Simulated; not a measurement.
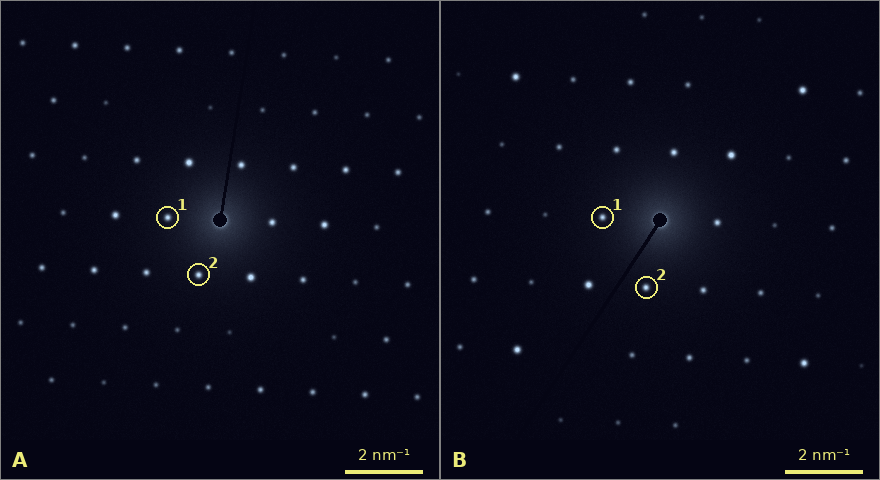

Kinematic electron diffraction patterns (300 kV, B = 0.5 Å², same scale) along [110] of the run's own cell, for the start and the end of one relaxation of YCl4F with the program, DFT, PAW plane waves, pbe+U. k mesh 3×3×3. The start is a generated model structure, and the relaxation ends in the nearest stationary point of its symmetry, not necessarily the ground state. Spot 1 is 0 0 -1 and spot 2 is -1 1 0 in both.

Start structure:

```
CELL_PARAMETERS angstrom
8.23005 0.00000 0.00000
-2.19420 5.64529 0.00000
-1.70006 -0.14052 6.66816
ATOMIC_POSITIONS crystal
F 0.78270 0.13530 0.24670
F 0.21730 0.86470 0.75330
Cl 0.52990 0.08070 0.26460
Cl 0.47010 0.91930 0.73540
Cl 0.08230 0.11620 0.34750
Cl 0.91770 0.88380 0.65250
Y 0.70670 0.30790 0.96850
Y 0.29330 0.69210 0.03150
Cl 0.71350 0.45020 0.44780
Cl 0.28650 0.54980 0.55220
Cl 0.89630 0.75070 0.15640
Cl 0.10370 0.24930 0.84360
```

**Which pattern belongs to the start structure, and which to the relaxed one?**

B is the start: its cell gives d(1) = 6.668 Å, d(2) = 5.552 Å and an angle of 81.0°. A is the relaxed structure, with d(1) = 7.323 Å (+9.8 %), d(2) = 6.497 Å (+17.0 %) and 71.5°.

**Name reflections whose intensity changes strongly on relaxation.**

2 -2 -2 fades out of sight; 2 -2 1 comes into sight; 2 -2 -3 goes from 73 to 1.7 % of the strongest spot; 0 0 2 goes from 1.9 to 66 % of the strongest spot; 2 -2 2 goes from 88 to 5 % of the strongest spot.

**Summarise the relaxation behind the change.**

The volume changed by +32.4 % to 34.19 Å³ an atom; with the mean shift removed, the atoms moved by up to 1.98 Å relative to the cell; the space group stayed P-1 (No. 2); the free energy fell by 1000 meV an atom. Relaxed cell: a = 9.410 Å, b = 7.066 Å, c = 7.724 Å, α = 71.93°, β = 103.03°, γ = 122.59°.

Time and hardware: the run behind this (12 atoms in its input) needed 13 min on 2 threads of Arm Neoverse V1, with a peak memory of 0.96 GiB. Command: `dft run input.yaml --threads 2 --pin off --max-ram 2560MiB --backend cpu --events-out ev --progress --plain --runs-dir out`. The host was shared with other jobs. The program was a development build.
